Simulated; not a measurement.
# BH3OSSi: molecular dynamics, part 2 of 2

The plan is to follow the molecule's vibrations and see whether its bonds hold. The start is relaxed first. Runs: 40 steps of 3 fs under a Langevin thermostat at 300 K; 40 steps of 2 fs at constant energy (fourth-order Milne integrator), with velocities drawn for 500 K. SMILES of the start: S[SiH]1BO1.

RHF/def2-SVP. Earlier steps stand in the parts before.

**5. Frames from the trajectory**

Extended XYZ, with forces in eV/Å:

```xyz
7
time_fs=15.0 T=214 dE=0.1347
S    -2.089   -0.115    0.437    0.233    0.735   -0.182
Si    0.017    0.410    0.258   -1.184    1.141   -1.003
B     1.423   -0.850    0.120   -0.102    0.180    0.105
O     0.843   -0.518   -1.003   -0.137    0.069    0.030
H    -2.607    0.996   -0.167    0.417   -0.679    0.319
H     0.054    1.865   -0.197    0.088   -0.849    0.555
H     2.281   -1.557    0.442    0.685   -0.597    0.176
7
time_fs=30.0 T=199 dE=0.1571
S    -2.053   -0.112    0.459    0.734    0.231    0.177
Si    0.010    0.456    0.242    0.580   -0.145    0.048
B     1.461   -0.784    0.118   -0.681    0.220   -0.165
O     0.796   -0.504   -1.005    0.344    0.368    0.443
H    -2.386    0.948   -0.252   -0.609    0.345   -0.290
H     0.261    1.945    0.099   -0.555   -0.814   -0.137
H     2.390   -1.464    0.383    0.188   -0.206   -0.076
7
time_fs=45.0 T=190 dE=0.2608
S    -1.979   -0.101    0.479   -2.378   -0.380   -0.203
Si   -0.007    0.463    0.278    0.214    1.773   -0.732
B     1.423   -0.743    0.122    1.305   -0.904    0.893
O     0.791   -0.482   -0.979   -0.311    0.642   -0.719
H    -2.681    0.563   -0.517    1.083   -0.354    0.858
H     0.007    1.965    0.060    0.318   -0.849   -0.074
H     2.389   -1.405    0.389   -0.231    0.072   -0.022
7
time_fs=60.0 T=260 dE=0.1819
S    -2.030   -0.128    0.518    0.094    0.071    0.026
Si   -0.005    0.477    0.288    0.427    0.389   -0.302
B     1.448   -0.793    0.170   -1.261    1.574   -0.470
O     0.856   -0.395   -0.951    0.622   -1.065    0.321
H    -2.349    0.479   -0.620   -0.429    0.087   -0.175
H     0.107    1.878   -0.224   -0.246   -0.264    0.565
H     2.337   -1.438    0.518    0.793   -0.791    0.035
7
time_fs=75.0 T=237 dE=0.2604
S    -2.092   -0.126    0.506    0.597   -0.010   -0.657
Si    0.006    0.471    0.290   -0.753   -0.665    0.223
B     1.457   -0.757    0.208    1.299   -1.970    1.029
O     0.957   -0.377   -0.933   -0.859    0.826   -0.665
H    -2.484    0.319   -0.712    0.103   -0.046    0.500
H    -0.064    1.912    0.177    0.457    0.444   -0.325
H     2.269   -1.697    0.451   -0.845    1.423   -0.104
7
time_fs=90.0 T=172 dE=0.2583
S    -2.101   -0.148    0.442    0.452   -0.228    0.224
Si   -0.029    0.420    0.277   -0.009   -1.041    0.430
B     1.454   -0.786    0.282   -2.081    1.723   -1.235
O     0.997   -0.295   -0.900    0.476   -0.829    0.566
H    -2.654    0.407   -0.627    0.059    0.335   -0.295
H     0.275    1.806    0.252   -0.325    1.251   -0.039
H     2.334   -1.432    0.568    1.428   -1.210    0.349
7
time_fs=105.0 T=312 dE=0.1565
S    -2.120   -0.215    0.373    0.249    0.499   -0.781
Si   -0.072    0.414    0.311   -0.237   -0.649   -0.067
B     1.427   -0.718    0.308    1.683   -1.534    0.959
O     1.064   -0.293   -0.867   -0.958    0.428   -0.399
H    -2.443    0.696   -0.585   -0.168   -0.484    0.508
H    -0.106    1.826    0.102    0.163    0.922   -0.065
H     2.301   -1.533    0.641   -0.732    0.818   -0.156
7
time_fs=120.0 T=400 dE=0.1261
S    -2.151   -0.285    0.267   -0.332    0.386   -0.240
Si   -0.144    0.415    0.305    1.111   -0.274   -0.050
B     1.452   -0.734    0.358   -2.423    1.755   -0.923
O     1.007   -0.296   -0.822    0.012   -0.207    0.429
H    -2.684    0.842   -0.268    0.211   -0.523    0.170
H    -0.203    1.877    0.080    0.143   -0.202    0.141
H     2.251   -1.476    0.679    1.278   -0.934    0.473
```

On run 1: Against a set 300 K the second half averages 285 K with a spread of 63 K. A step of 3 fs is long for atoms as light as 1 u, and this run prints no conserved energy by which to check it. The bonds all hold.

**6. Run 2**

40 steps of 2 fs at constant energy (fourth-order milne integrator), with velocities drawn for 500 K, from the relaxed start.

The input, input.yaml:

```yaml
crystal:
  periodic: [false, false, false]
  atoms:
    - { symbol: S, position_ang: [-2.065776, -0.114568, 0.428551] }
    - { symbol: Si, position_ang: [-0.000452, 0.377402, 0.237537] }
    - { symbol: B, position_ang: [1.395761, -0.910179, 0.1266] }
    - { symbol: O, position_ang: [0.875714, -0.465807, -1.009462] }
    - { symbol: H, position_ang: [-2.543515, 0.913347, -0.279475] }
    - { symbol: H, position_ang: [0.145861, 1.831145, 0.080015] }
    - { symbol: H, position_ang: [2.253606, -1.69934, 0.370533] }
basis:
  gaussian: { orbitals: def2-SVP }
hamiltonian:
  xc: hf
md:
  timestep: 2.0
  n_steps: 40
  ensemble: nve_milne
  temperature: 500.0
  initial_velocities: maxwell_boltzmann
  seed: 742010
scf:
  lower_state_search: "off"
```

Started as:

```console
$ dft run input.yaml --threads 1 --pin off --max-ram 2048MiB --backend cpu --events-out ev --progress --plain --runs-dir out
```

What it wrote, shortened:

```text
Warning: RAYON_NUM_THREADS=1 ignored (pool sized by the plan → 1); use --threads N
[...]
Functional definition: HF
[...]
810 factors; integrals over basis functions are off by at most 4.9e-4 eV
[...]
mean field -21428.94468793 eV, -787.4991922209 hartree, gradient 1.0e-6 eV, S^2 0.000000; 0 other end points of the search recorded, 0 dependent functions left out
[...]
reference -21428.94468793 eV, -787.4991922209 hartree; 23, 23 occupied and 56, 56 virtual orbitals, 810 factors
md step     0: t =     0.00 fs  T =   500.0 K  F+E_penalty+E_count = -21428.94468793 eV  E_kin = 0.323150 eV  conserved = -21428.62153793 eV  (24 SCF iters)
[...]
md step    10: t =    20.00 fs  T =   345.6 K  F+E_penalty+E_count = -21428.84540645 eV  E_kin = 0.223360 eV  conserved = -21428.62204607 eV  (27 SCF iters)
[...]
md step    40: t =    80.00 fs  T =   221.8 K  F+E_penalty+E_count = -21428.75843041 eV  E_kin = 0.143363 eV  conserved = -21428.61506720 eV  (27 SCF iters)
Total energy: -21428.75843041 eV, -787.4923473835 hartree
Atom 0 at    -2.058716    -0.105497     0.414310 Å, force    -0.062976    -0.201087     0.296349 eV/Å
Atom 1 at    -0.005744     0.373059     0.289570 Å, force     0.819399     1.089940    -0.642788 eV/Å
Atom 2 at     1.410990    -0.860532     0.089982 Å, force     0.412786    -0.591541     0.154099 eV/Å
Atom 3 at     0.838737    -0.514648    -1.045869 Å, force    -0.178773     0.658095     0.866876 eV/Å
Atom 4 at    -2.454779     0.770155    -0.493899 Å, force    -0.220386     0.304763    -0.268597 eV/Å
Atom 5 at     0.312979     1.887823     0.217866 Å, force    -0.608654    -1.258205    -0.146596 eV/Å
Atom 6 at     2.344233    -1.537525     0.420870 Å, force    -0.161397    -0.001964    -0.259343 eV/Å
Dipole moment:    -0.077334     0.269878     0.148691 e Å
Checks for a lower state left out: stability, starts, cluster_reference, orbital_swaps, neighbouring_geometries, increment
```

It took 40 s on 1 thread of Arm Neoverse V1, shared host; peak memory 0.13 GiB.

**7. Frames and traces**

One step in 3; energies are changes from step 0:

| time (fs) | T (K) | potential energy change (meV/atom) | total energy change (meV/atom) |
| --- | --- | --- | --- |
| 0.0 | 500 | 0.0 | 0.00 |
| 6.0 | 344 | 15.0 | 0.61 |
| 12.0 | 164 | 32.2 | 1.17 |
| 18.0 | 239 | 24.1 | 0.06 |
| 24.0 | 285 | 20.8 | 0.89 |
| 30.0 | 179 | 30.3 | 0.71 |
| 36.0 | 103 | 36.5 | -0.10 |
| 42.0 | 257 | 23.8 | 1.34 |
| 48.0 | 370 | 12.4 | 0.38 |
| 54.0 | 311 | 18.6 | 1.21 |
| 60.0 | 177 | 30.2 | 0.41 |
| 66.0 | 227 | 26.8 | 1.58 |
| 72.0 | 416 | 6.7 | -1.01 |
| 78.0 | 365 | 12.9 | 0.42 |
| 80.0 | 222 | 26.6 | 0.92 |

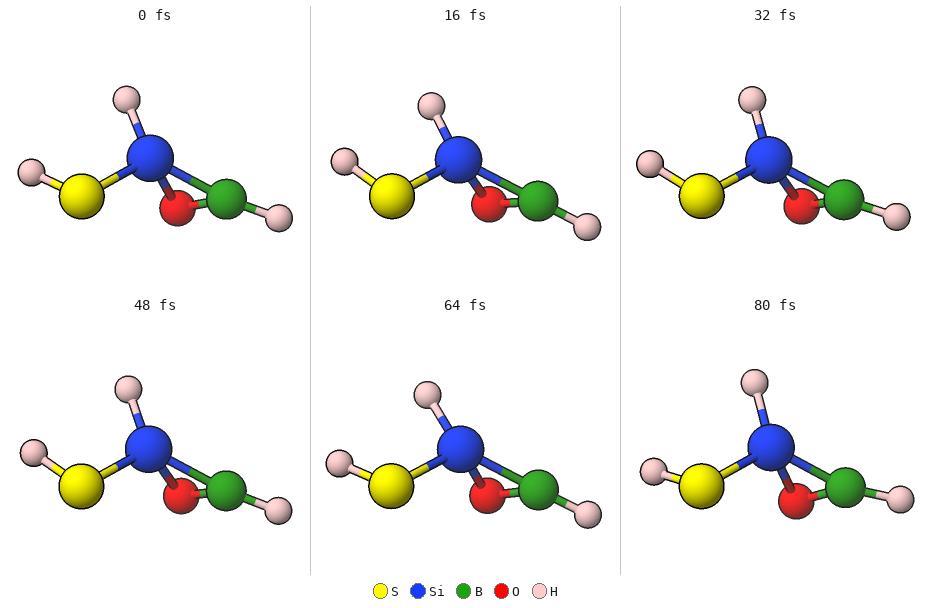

Six frames of the run, seen from a chosen angle. Sticks join atoms within a bonding distance in each frame.

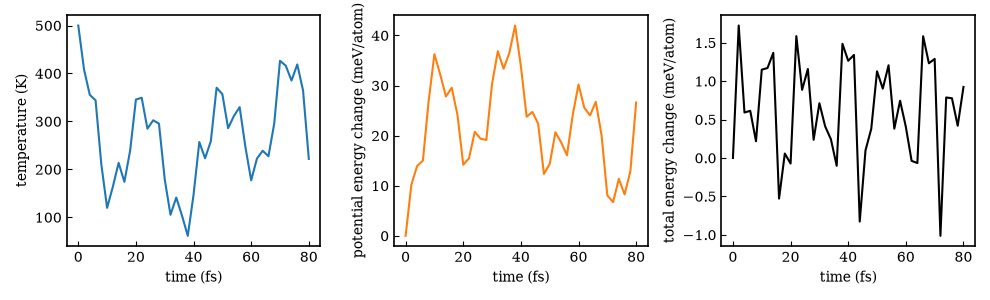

Time series of the run, each on its own scale.

**8. Positions and forces**

Positions (Å) and forces (eV/Å):

```xyz
7
time_fs=10.0 T=120 dE=0.2538
S    -2.070   -0.118    0.443    0.215   -0.067   -0.031
Si   -0.015    0.372    0.192    0.298    1.248    0.812
B     1.398   -0.961    0.151   -0.229    0.487   -0.155
O     0.908   -0.417   -0.963    0.255   -0.680   -1.402
H    -2.425    1.018   -0.137   -0.463    0.226   -0.155
H     0.058    1.899   -0.089    0.023   -1.392    0.506
H     2.225   -1.826    0.203   -0.099    0.178    0.425
7
time_fs=20.0 T=346 dE=0.0993
S    -2.072   -0.116    0.453    0.001   -0.412    0.011
Si   -0.021    0.368    0.176    0.285   -0.252    0.773
B     1.372   -0.963    0.161   -0.234    0.379   -0.118
O     0.954   -0.407   -0.987    0.171   -0.652   -0.524
H    -2.573    1.027    0.013   -0.163    0.311   -0.203
H     0.057    1.813    0.005    0.156    0.253    0.090
H     2.163   -1.850    0.372   -0.217    0.373   -0.029
7
time_fs=30.0 T=179 dE=0.2123
S    -2.078   -0.114    0.458   -0.092   -0.402   -0.032
Si   -0.019    0.364    0.185   -0.407   -0.847   -0.085
B     1.319   -0.923    0.158    0.677   -0.577    0.138
O     1.006   -0.432   -1.040   -0.674    0.217    0.682
H    -2.729    0.992    0.102    0.242    0.201   -0.205
H     0.164    1.758    0.177    0.165    1.454   -0.177
H     2.083   -1.739    0.574    0.090   -0.045   -0.321
7
time_fs=40.0 T=147 dE=0.2372
S    -2.088   -0.120    0.461    0.062    0.510   -0.377
Si   -0.022    0.371    0.192    0.383    0.971   -0.251
B     1.316   -0.920    0.157    0.711   -0.386   -0.326
O     1.020   -0.447   -1.055   -1.075    0.540    1.227
H    -2.652    1.034    0.044    0.205   -0.335    0.027
H     0.272    1.871    0.229   -0.460   -1.041   -0.236
H     2.115   -1.704    0.541    0.174   -0.259   -0.064
7
time_fs=50.0 T=357 dE=0.1004
S    -2.092   -0.120    0.456    0.300    0.748   -0.541
Si   -0.018    0.379    0.193    0.699    0.038    0.319
B     1.378   -0.956    0.142   -0.325    0.651    0.097
O     0.974   -0.433   -1.008   -0.577    0.129   -0.186
H    -2.519    1.040   -0.095   -0.093   -0.490    0.180
H     0.136    1.884    0.074   -0.120   -0.937    0.029
H     2.192   -1.780    0.385    0.117   -0.139    0.102
7
time_fs=60.0 T=177 dE=0.2115
S    -2.083   -0.111    0.441    0.128   -0.043   -0.084
Si    0.001    0.368    0.206   -0.565   -1.295    1.221
B     1.428   -0.955    0.133   -0.774    0.735   -0.184
O     0.898   -0.416   -0.970    0.786   -1.110   -1.143
H    -2.561    0.946   -0.235    0.087   -0.134    0.076
H    -0.010    1.741   -0.076    0.336    1.673   -0.038
H     2.232   -1.827    0.267    0.004    0.172    0.151
7
time_fs=70.0 T=426 dE=0.0566
S    -2.070   -0.104    0.425   -0.001   -0.539    0.397
Si    0.006    0.359    0.247   -0.521    1.025   -0.037
B     1.424   -0.901    0.114    0.145   -0.383   -0.012
O     0.858   -0.453   -0.994    0.328   -0.422   -0.560
H    -2.578    0.830   -0.365    0.067    0.305   -0.201
H     0.096    1.815   -0.037    0.104   -0.241    0.294
H     2.275   -1.728    0.289   -0.121    0.255    0.119
7
time_fs=80.0 T=222 dE=0.1863
S    -2.059   -0.105    0.414   -0.063   -0.201    0.296
Si   -0.006    0.373    0.290    0.819    1.090   -0.643
B     1.411   -0.861    0.090    0.413   -0.592    0.154
O     0.839   -0.515   -1.046   -0.179    0.658    0.867
H    -2.455    0.770   -0.494   -0.220    0.305   -0.269
H     0.313    1.888    0.218   -0.609   -1.258   -0.147
H     2.344   -1.538    0.421   -0.161   -0.002   -0.259
```

On run 2: The temperature starts at 500 K and averages 294 K in the second half, where it ranges from 147 to 426 K; a mean near half the start is what vibrations about a minimum give, since they share energy equally between motion and strain. The total energy strays from its start by at most 1.72 meV/atom, 6.9 % of the mean kinetic energy, which is poor: the step of 2 fs is too long for the fastest motion. No bond forms or breaks.

**9. What came out**

This closing draws on all 2 parts.

| quantity | value |
| --- | --- |
| relaxation of the start | 9 moves, 1.374 eV lower |
| run 1: length | 40 steps of 3 fs |
| run 1: temperature, first and last step | 257 and 400 K |
| run 1: temperature, second half | mean 285 K, from 172 to 400 K |
| run 1: potential energy, second half | +27 meV/atom from this run's first step |
| run 1: bonds formed or broken | 0 |
| run 2: length | 40 steps of 2 fs |
| run 2: temperature, first and last step | 500 and 222 K |
| run 2: temperature, second half | mean 294 K, from 147 to 426 K |
| run 2: potential energy, second half | +20 meV/atom from this run's first step |
| run 2: largest change of the total energy | 1.72 meV/atom |
| run 2: bonds formed or broken | 0 |

In words: Mean temperatures of the second halves: 285 K, 294 K. No bond formed or broke in any run. A run of 80 fs with 7 atoms shows the motion but fixes no equilibrium value. The nuclei move classically, without zero-point motion, which matters most for hydrogen.
